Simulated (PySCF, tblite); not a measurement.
# C₄H₆BrF₂ radical: geometry, infrared bands and EPR parameters

Wanted: the infrared bands and EPR parameters of C₄H₆BrF₂ radical (`[CH2][C@@H](F)[C@H](F)CBr`), by calculation.

The runs use tblite 0.8.0 and PySCF 2.14.0, with density-fitted response routines of our own; the level of theory stands in each step. All values are computed, except where a source is named. Atoms are numbered from 0 throughout.

## Step 1: The molecule as given

13 atoms, charge 0, multiplicity 2; geometry from: force field or distance geometry start.

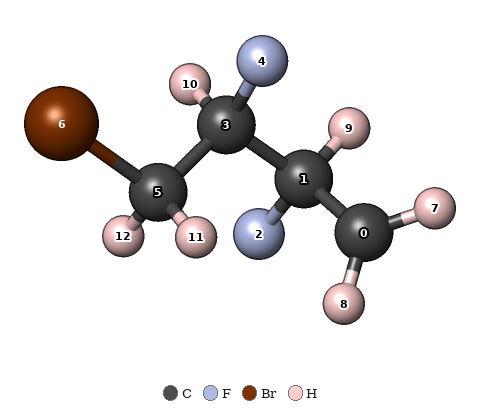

The starting geometry (carbon dark grey, fluorine light blue, bromine brown, hydrogen pink), atoms numbered; sticks join atoms by distance.

## Step 2: Geometry optimisation with GFN2-xTB

The job: settings as JSON, then the geometry in Å.

```
{"job": {"kind": "relax", "xc": "GFN2-xTB", "basis": "xTB"}, "charge": 0, "multiplicity": 2}
C      1.540500    -0.831300    -0.193800
C      0.945200     0.534500    -0.202300
F      0.691200     1.028700    -1.455100
C     -0.389000     0.559800     0.540200
F     -0.265400     0.160600     1.868700
C     -1.419900    -0.294000    -0.175600
Br    -3.085700    -0.251400     0.765600
H      2.405200    -1.022600     0.424900
H      1.289300    -1.503700    -0.998400
H      1.649200     1.216200     0.303600
H     -0.695000     1.626600     0.531100
H     -1.073500    -1.358200    -0.234100
H     -1.596500     0.135400    -1.192700
```

On the command line:

```sh
$ OMP_NUM_THREADS=1 python probes_run.py task.json out
```

One launch serves the whole session: the jobs run in the order shown.

Log:

```text
step      E/eV     max force
  0    -682.35713    1.760
  1    -682.44028    0.490
  2    -682.46543    0.372
  3    -682.47801    0.308
  4    -682.49049    0.276
  5    -682.49673    0.229
  6    -682.50107    0.234
  7    -682.50405    0.148
  8    -682.50606    0.110
  9    -682.50764    0.100
 10    -682.50927    0.122
 11    -682.51099    0.101
 12    -682.51275    0.129
 13    -682.51448    0.117
 14    -682.51631    0.127
 15    -682.51825    0.134
 16    -682.52005    0.104
 17    -682.52174    0.103
 18    -682.52365    0.111
 19    -682.52609    0.133
 20    -682.52903    0.133
 21    -682.53193    0.117
 22    -682.53420    0.101
 23    -682.53591    0.098
 24    -682.53738    0.091
 25    -682.53856    0.091
 26    -682.53940    0.139
 27    -682.54039    0.082
 28    -682.54135    0.076
 29    -682.54223    0.087
 30    -682.54305    0.094
 31    -682.54417    0.096
 32    -682.54540    0.090
 33    -682.54661    0.093
 34    -682.54773    0.092
 35    -682.54887    0.088
 36    -682.54982    0.089
 37    -682.55032    0.079
 38    -682.55040    0.064
 39    -682.55070    0.041
 40    -682.55083    0.037
 41    -682.55116    0.038
 42    -682.55143    0.048
 43    -682.55175    0.050
 44    -682.55203    0.056
 45    -682.55229    0.069
 46    -682.55256    0.054
 47    -682.55284    0.043
 48    -682.55312    0.050
 49    -682.55341    0.042
 50    -682.55369    0.042
 51    -682.55391    0.044
 52    -682.55408    0.031
 53    -682.55422    0.031
 54    -682.55435    0.026
 55    -682.55449    0.034
 56    -682.55459    0.024
 57    -682.55466    0.025
 58    -682.55471    0.018
 59    -682.55476    0.018
 60    -682.55481    0.018
 61    -682.55486    0.024
 62    -682.55493    0.027
 63    -682.55501    0.025
 64    -682.55508    0.019
 65    -682.55514    0.022
 66    -682.55520    0.030
 67    -682.55527    0.030
 68    -682.55535    0.024
 69    -682.55543    0.023
 70    -682.55551    0.024
 71    -682.55559    0.025
 72    -682.55568    0.024
 73    -682.55575    0.014
 74    -682.55579    0.013
 75    -682.55581    0.014
 76    -682.55583    0.010
```

Step by step: (not every step is listed)

| step | energy from step 0 (eV) | largest force (eV/Å) |
| --- | --- | --- |
| 0 | 0.0000 | 1.7603 |
| 1 | -0.0832 | 0.4899 |
| 2 | -0.1083 | 0.3715 |
| 3 | -0.1209 | 0.3078 |
| 4 | -0.1334 | 0.2764 |
| 5 | -0.1396 | 0.2292 |
| 6 | -0.1439 | 0.2341 |
| 7 | -0.1469 | 0.1483 |
| 8 | -0.1489 | 0.1101 |
| 14 | -0.1592 | 0.1271 |
| 20 | -0.1719 | 0.1328 |
| 26 | -0.1823 | 0.1387 |
| 32 | -0.1883 | 0.0896 |
| 38 | -0.1933 | 0.0636 |
| 44 | -0.1949 | 0.0556 |
| 50 | -0.1966 | 0.0416 |
| 56 | -0.1975 | 0.0244 |
| 62 | -0.1978 | 0.0274 |
| 68 | -0.1982 | 0.0236 |
| 71 | -0.1985 | 0.0254 |
| 72 | -0.1986 | 0.0236 |
| 73 | -0.1986 | 0.0143 |
| 74 | -0.1987 | 0.0133 |
| 75 | -0.1987 | 0.0136 |
| 76 | -0.1987 | 0.0096 |

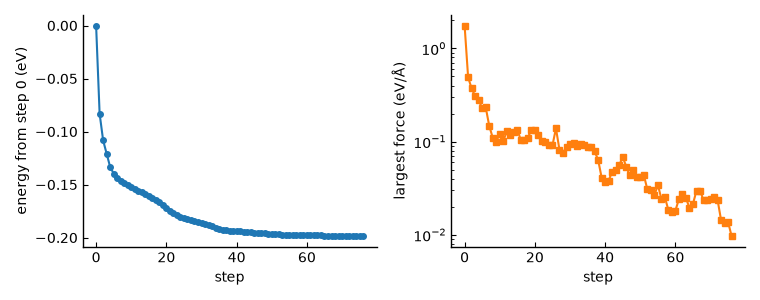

Energy and largest force along the relaxation.

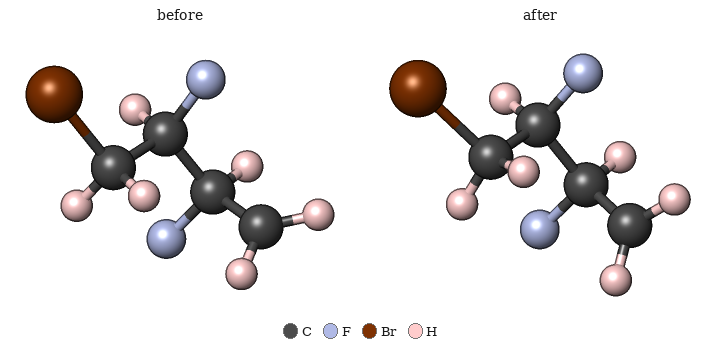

Before and after, at one scale.

Close pairs (by a distance rule), those that changed most:

```csv
bond,before (Å),after (Å),change (Å)
C1–C3,1.527,1.564,+0.037
C5–Br6,1.914,1.946,+0.033
C5–H11,1.121,1.090,-0.031
C5–H12,1.118,1.089,-0.029
C0–C1,1.490,1.463,-0.027
C3–F4,1.393,1.369,-0.023
C3–H10,1.110,1.098,-0.012
C0–H7,1.080,1.070,-0.010
```

The final coordinates are the input of the step that follows.

## Step 3: Vibrational analysis with GFN2-xTB

The job: settings as JSON, then the geometry in Å.

```
{"job": {"kind": "ir", "xc": "GFN2-xTB", "basis": "xTB"}, "charge": 0, "multiplicity": 2}
C      1.543996    -0.780948    -0.352241
C      0.974809     0.560228    -0.218333
F      0.735095     1.130705    -1.449496
C     -0.387076     0.589264     0.550542
F     -0.137863     0.229157     1.848082
C     -1.381597    -0.362683    -0.085511
Br    -3.171490    -0.108114     0.635547
H      1.942607    -1.268002     0.513183
H      1.532387    -1.275165    -1.301788
H      1.653716     1.241105     0.321774
H     -0.770610     1.617704     0.569315
H     -1.096556    -1.396568     0.107787
H     -1.441807    -0.176198    -1.156590
```

Log:

```text
mode    cm-1     km/mol
  1      56.5      2.65
  2      74.0      7.27
  3     143.1      6.21
  4     157.4      2.06
  5     174.3      5.04
  6     231.5      8.95
  7     362.3      8.60
  8     418.5      8.19
  9     452.6     56.27
 10     483.5      4.67
 11     545.2      4.19
 12     699.7     44.83
 13     838.4      7.21
 14     868.5     16.29
 15     902.3      3.97
 16    1020.0     23.67
 17    1066.7     66.89
 18    1072.7     11.89
 19    1113.1     28.20
 20    1149.6     13.18
 21    1191.2      8.45
 22    1222.0     16.42
 23    1242.4      3.96
 24    1283.1     12.58
 25    1302.2     15.00
 26    1355.7      6.25
 27    1408.3      5.61
 28    2836.5     13.48
 29    2922.8     14.13
 30    3002.6      4.05
 31    3012.3      0.42
 32    3158.8      0.92
 33    3216.3      3.71
```

Which atoms move in the most intense modes:

| cm⁻¹ | km/mol | atoms |
| --- | --- | --- |
| 453 | 56.3 | H7 22 %, H8 19 %, C0 14 % |
| 700 | 44.8 | C5 44 %, C1 21 %, C3 11 % |
| 868 | 16.3 | H7 27 %, C0 21 %, F2 20 % |
| 1020 | 23.7 | C3 34 %, H12 20 %, C5 12 %, H11 12 % |
| 1067 | 66.9 | C3 29 %, C1 24 % |
| 1113 | 28.2 | C1 31 %, C0 20 %, H10 15 %, C3 10 % |
| 1222 | 16.4 | H9 31 %, H12 22 %, H11 18 %, H10 14 % |
| 1302 | 15.0 | H10 59 %, C3 21 % |

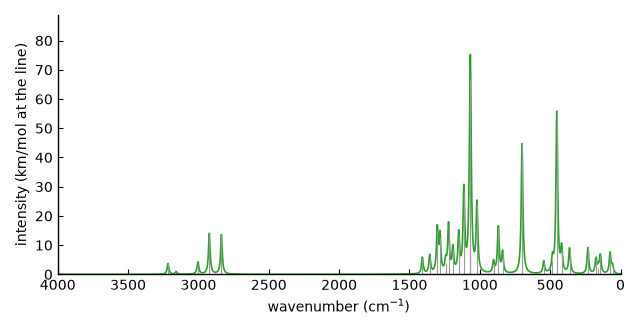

The infrared spectrum from these modes, unscaled. Lines are broadened to a width of 14 cm⁻¹ (Lorentzian).

## Step 4: g tensor and hyperfine couplings: B3LYP/def2-TZVP-core+pcH-1

Same as in step 3 but for these lines:

```diff
@@ -1,2 +1,2 @@
-{"job": {"kind": "ir", "xc": "GFN2-xTB", "basis": "xTB"}, "charge": 0, "multiplicity": 2}
+{"job": {"kind": "epr", "basis": "pcH-1"}, "charge": 0, "multiplicity": 2}
 C      1.543996    -0.780948    -0.352241
```

With the program's defaults for keys left out, this is: UKS B3LYP, def2-TZVP-core on Br, pcH-1 on C F H, non-relativistic, mean-field spin-orbit, GIAO.

Log:

```text
UKS, coarse grid
  cycle   1  E = -2929.77510420  |g| = 1.63e+00
  cycle   2  E = -2929.70204181  |g| = 8.90e-01
  cycle   3  E = -2929.78608614  |g| = 5.77e-01
  cycle   4  E = -2929.87681893  |g| = 9.05e-02
  cycle   5  E = -2929.87823676  |g| = 2.00e-02
  cycle   6  E = -2929.87836643  |g| = 7.67e-03
  cycle   7  E = -2929.87839515  |g| = 1.81e-03
  cycle   8  E = -2929.87839974  |g| = 7.15e-04
UKS, final grid
  cycle   1  E = -2929.87842580  |g| = 7.03e-04
  cycle   2  E = -2929.87842568  |g| = 9.69e-04
  cycle   3  E = -2929.87842599  |g| = 9.83e-05
  cycle   4  E = -2929.87842599  |g| = 4.64e-05
  cycle   5  E = -2929.87842599  |g| = 1.37e-05
E = -2929.87842599 Eh   <S^2> = 0.7537 (exact 0.7500)
g shifts (ppm)      1          2          3
  rmc          -140       -140       -140
  gc             28         21         25
  oz_so         155        712       5570
  total          42        593       5455
hyperfine (MHz)  atom isotope    a_iso     a_fc   dipolar eigenvalues
    0   13C      87.53      87.61    -81.39    -80.82    162.21
    1   13C     -39.10     -39.12     -2.31     -0.29      2.60
    2   19F       2.73       2.62    -12.77     -9.34     22.12
    3   13C      56.88      56.90     -7.41     -6.45     13.86
    4   19F       7.61       7.61     -7.00      0.03      6.96
    5   13C       2.21       2.14     -1.77      0.40      1.38
    6  79Br      -0.10       0.11     -5.02     -2.81      7.83
    7    1H     -63.54     -63.55    -39.09     -0.63     39.72
    8    1H     -65.00     -65.01    -39.44     -0.15     39.58
    9    1H      95.83      95.83     -5.36     -4.06      9.42
   10    1H       5.01       5.01     -3.97     -1.78      5.75
   11    1H       3.39       3.39     -5.46     -2.54      8.00
   12    1H       0.21       0.19     -2.47     -2.15      4.62
```

Wall time 2.5 min (1 thread of Arm Neoverse V2, shared host); peak memory 1.3 GiB.

Principal g values 2.00236, 2.00291, 2.00777; g(iso) = 2.00435, against 2.00232 for a free electron.

Hyperfine couplings; where a row names several nuclei, a(iso) is their mean (it holds for fast rotation or exchange) and the dipolar term the largest among them:

| nuclei | isotope | a(iso) (MHz) | a(iso) (G, at g = 2.0023) | largest dipolar term (MHz) |
| --- | --- | --- | --- | --- |
| H9 | 1H | 95.8 | 34.2 | 9.4 |
| C0 | 13C | 87.5 | 31.2 | 162.2 |
| H7, H8 | 1H | -64.3 | -22.9 | 39.7 |
| C3 | 13C | 56.9 | 20.3 | 13.9 |
| C1 | 13C | -39.1 | -14.0 | 2.6 |
| F4 | 19F | 7.6 | 2.7 | -7.0 |
| H10 | 1H | 5.0 | 1.8 | 5.7 |
| H11 | 1H | 3.4 | 1.2 | 8.0 |
| F2 | 19F | 2.7 | 1.0 | 22.1 |
| C5 | 13C | 2.2 | 0.8 | -1.8 |
| H12 | 1H | 0.2 | 0.1 | 4.6 |
| Br6 | 79Br | -0.1 | 0.0 | 7.8 |

Mulliken spin populations:

C0 1.07; C1 -0.08; F2 0.00; C3 0.05; F4 0.00; C5 0.01; Br6 0.00; H7 -0.04; H8 -0.05; H9 0.04; H10 0.00; H11 0.00; H12 0.00

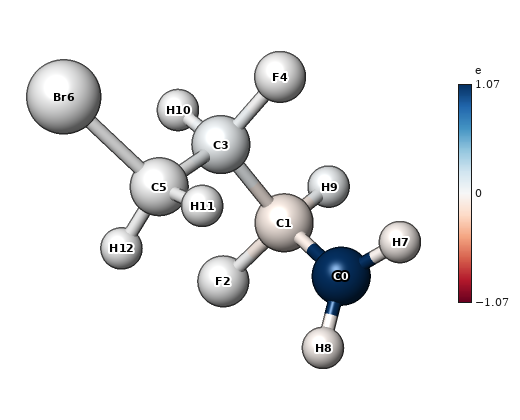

Mulliken spin populations, as colours on the atoms.

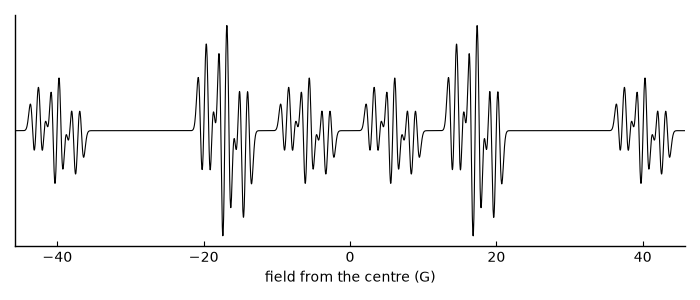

First-order isotropic spectrum (first derivative, main isotopes with spin only, couplings over 0.8 MHz, Gaussian width 0.3 G; couplings of the frozen geometry, rotation of groups not averaged beyond the rows shown).

The fields below are evaluated on a grid from the run's orbitals.

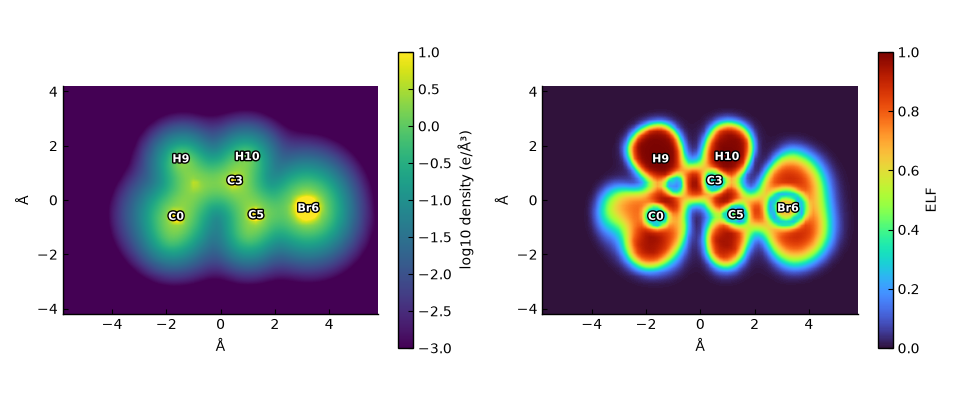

Density (left) and ELF (right) in a plane through or near 6 of the atoms.

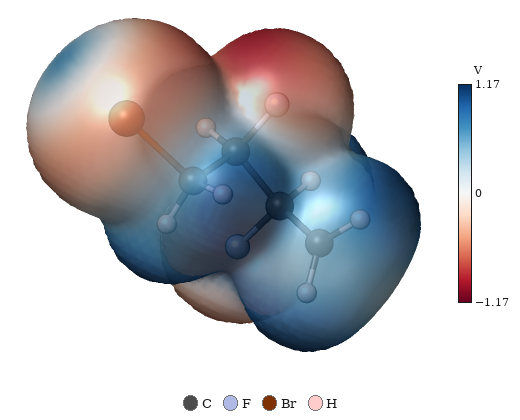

The potential that a unit positive charge feels on the 0.002 e/bohr³ surface, from -0.84 V near F4 to 1.17 V near H8.

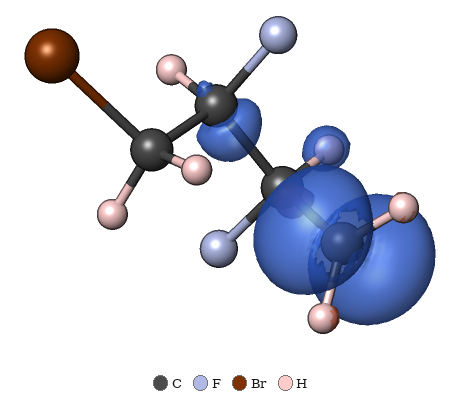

Spin density at ±0.04 e/Å³ (alpha excess blue, beta excess red).

## Step 5: What came out

```
                                 quantity                 value
strongest single infrared mode (GFN2-xTB)  1067 cm⁻¹, 67 km/mol
             zero-point energy (GFN2-xTB)         55.7 kcal/mol
                           g(iso) (B3LYP)               2.00435
                                     ⟨S²⟩    0.754 (exact 0.75)
       largest a(iso) (averaged by class)    1H on H9, 95.8 MHz
    surface potential, least and greatest    -0.84 V and 1.17 V
```

What this shows: Over 76 steps the energy fell by 0.199 eV; of the close pairs, C1–C3 changed most, 1.527 to 1.564 Å. All 33 modes are real, so the xTB geometry is a minimum. The strongest single mode, at 1067 cm⁻¹, is spread over many atoms; the largest shares are those of C3, C1. Unscaled tight-binding wavenumbers are off by several per cent, some by more. Its intensities can rank the bands wrongly. Most of the unpaired spin sits on C0 (1.07 e). The isotropic g lies 2.0 ppt above the free-electron value. The hyperfine terms hold no scalar relativity, which the heavier nuclei need.
